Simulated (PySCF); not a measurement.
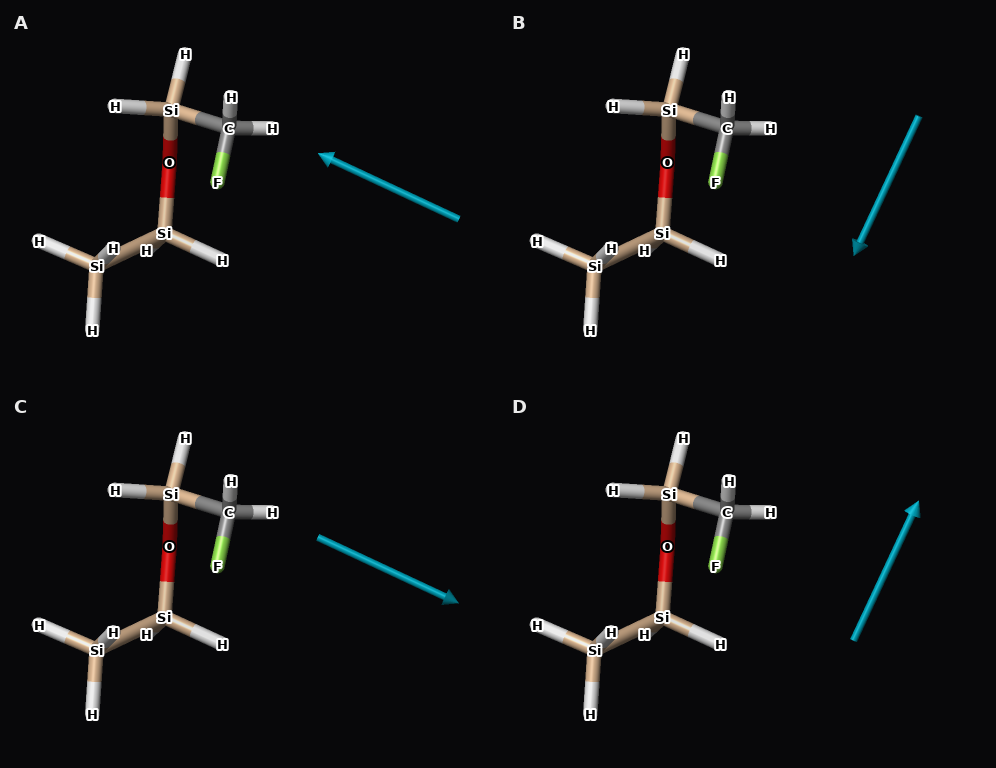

The same molecule four times, each with an arrow. Computed geometry: PBE0-D3(BJ)/def2-SVP optimisation. No frequency run is at hand to confirm it as a minimum. Properties computed with mPW1PW91/pcSseg-1, gas phase (PySCF 2.14.0).

### Which arrow points along the dipole moment, from the negative to the positive end?

D. The dipole moment is 1.65 D.

Run time: the mPW1PW91/pcSseg-1 NMR shielding run behind this (15 atoms in its input) took 15 s of wall time on one thread (processor not recorded).
